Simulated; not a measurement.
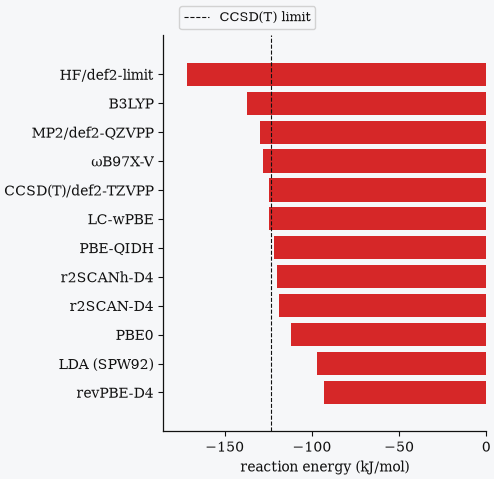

Electronic reaction energy of BSi₂NH₇F (B[SiH2][SiH](N)F) + HF (F) → BSiH₄F (B[SiH2]F) + SiNH₄F (N[SiH2]F) (SMILES in brackets) at several levels (functionals in def2-TZVPP unless a basis is named), isolated molecules at PBE0-D4 triple-zeta geometries, minima by their frequencies, no zero-point or thermal terms. The line is frozen-core CCSD(T) at the basis limit (MP2 extrapolated from triple and quadruple zeta, plus CCSD(T) less MP2 in a smaller set). PBE-QIDH holds a correlation term that converges slowly with the basis, so part of the distance to the limit is basis error. No dispersion term is added to B3LYP, LC-wPBE, PBE-QIDH and PBE0. The distance of MP2/def2-QZVPP and CCSD(T)/def2-TZVPP to the limit includes basis error.

> Which level comes closest to the line (CCSD(T) limit), and which misses most?

Closest LC-wPBE (−124.7 kJ/mol), against −123.7 kJ/mol; farthest HF/def2-limit (−171.4 kJ/mol).

> What do zero-point energy and temperature add?

Zero-point change 1.6 kJ/mol; at 298.15 K and 1 bar the CCSD(T) limit plus thermal terms gives an enthalpy of reaction of −127.0 and a free energy of −130.7 kJ/mol (harmonic PBE0-D4 modes, ideal gas).

Caveats: one conformer of each flexible molecule.
